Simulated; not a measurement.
Input

```
crystal:
  periodic: [false, false, false]
  atoms:
    - {symbol: C, position_ang: [-0.304882, -0.029715, 0.143921]}
    - {symbol: Al, position_ang: [-2.069197, 0.817612, 0.276003]}
    - {symbol: B, position_ang: [-2.751471, -0.945662, 1.016089]}
    - {symbol: B, position_ang: [-1.009218, -0.922450, 1.171976]}
    - {symbol: F, position_ang: [-2.687765, 2.323488, -0.049013]}
    - {symbol: H, position_ang: [-3.535012, -1.804455, 1.323386]}
    - {symbol: H, position_ang: [-3.122083, 0.116290, 1.645366]}
    - {symbol: H, position_ang: [-0.468414, -1.269994, 2.197755]}
    - {symbol: H, position_ang: [0.718345, 0.353765, 0.217278]}
    - {symbol: H, position_ang: [-0.566124, -0.267274, -0.913719]}
    - {symbol: H, position_ang: [-3.033300, -0.586985, -0.222830]}
basis:
  gaussian:
    orbitals: def2-TZVPD
hamiltonian:
  xc: pbe0
output: {forces: true, orbitals: {seedname: orbitals}}
```

Command:

```sh
dft run input.yaml --threads 2 --pin off --max-ram 4350MiB --events-out events.jsonl --progress --plain --runs-dir runs
```

Geometry: r2SCAN-D4/def2-SVP.

Method: isolated molecule in a Gaussian basis; Kohn-Sham density functional theory, functional PBE0.

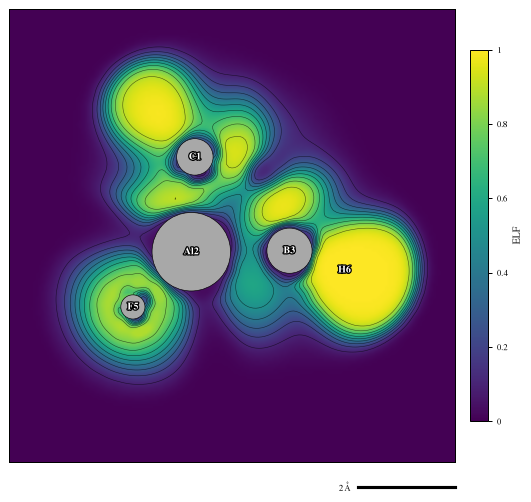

CH$_{6}$AlB$_{2}$F. Electron localisation function on the plane of atoms C1, Al2 and F5. Grey discs cover the atomic cores.

**Interpret the plot.**

- Atoms in the plane: C, Al, B, F and H.
- Al–F (1.66 Å): the ELF peaks at about 0.85 in the valence shell of F, 0.6 Å from its nucleus, and is about 0.40 at the midpoint.
- C–Al (1.96 Å): the ELF peaks at about 0.85 in the valence shell of C, 0.8 Å from its nucleus, and is about 0.70 at the midpoint.
- Al–B (2.03 Å): the ELF peaks at about 0.50 in the valence shell of B, 0.8 Å from its nucleus, and is about 0.40 at the midpoint.
- The ELF also peaks beside F5, away from the bonds: lone-pair regions.

The run behind this (11 atoms in its input) took 7.8 s (wall time) on 2 threads of Arm Neoverse V2. The host was shared with other jobs. The program was a development build.
